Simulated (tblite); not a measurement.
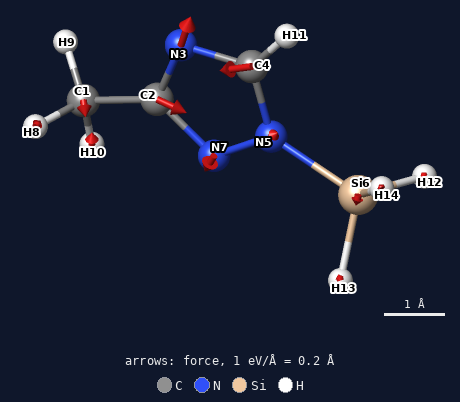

Starting geometry of C₃H₇N₃Si with the computed forces as red arrows. The picture is a ball-and-stick view, seen at a tilt.

These are results of tblite 0.8.0, GFN2-xTB geometry optimisation, gas phase, not measurements. 

> Is this structure relaxed? If not, where do the atoms go?

It isn't relaxed: the largest force vector, on C4, is 3.51 eV/Å. The final displacements have little in common with the starting forces (cosine between the two patterns 0.17). The largest move after the best rigid fit is that of H14, 0.55 Å. By element the largest moves are H 0.55 Å, C 0.27 Å, N 0.27 Å, Si 0.10 Å. Some distances before and after: N3–C4 1.366 → 1.302 Å, C1–H10 1.130 → 1.086 Å, C2–N7 1.350 → 1.310 Å, N5–Si6 1.791 → 1.756 Å. Bond angles that change, for instance: C4–N5–Si6 126.1° → 134.3°, H12–Si6–H13 105.1° → 113.0°, C2–N3–C4 111.0° → 103.5°. Among other motions, torsion angles change about C1–C2 by about 30°, N5–Si6 by about 25°. Over 76 geometry steps the energy falls by 15.1 kcal/mol.
